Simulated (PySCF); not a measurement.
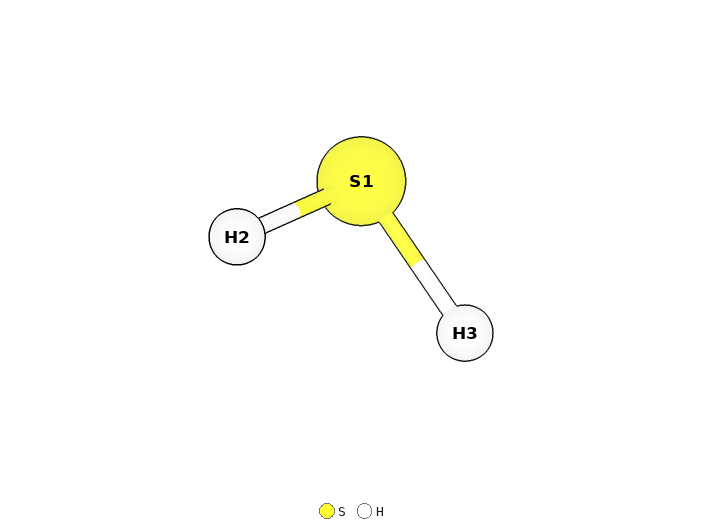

The computed structure is the end point of a PBE0-D3(BJ)/def2-SVP optimisation. No frequency run is at hand to confirm it as a minimum. Properties computed with delta-SCF UKS SCAN, def2-TZVP on the ionised atom, pcseg-1 elsewhere, spin-free X2C (PySCF 2.14.0).

Give the core-electron binding energies (to vacuum; p and d levels without spin–orbit splitting) of S1 1s, S1 2p.

```json
{"atom": "S1", "level": "1s", "binding energy (eV)": "2482.4"}
{"atom": "S1", "level": "2p", "binding energy (eV)": "171.3"}
```

The PySCF run behind this (3 atoms in its input) took 1.7 s of wall time on one thread of Arm Neoverse N1, with a peak memory of 0.26 GiB. The host was shared, so the time is rough.
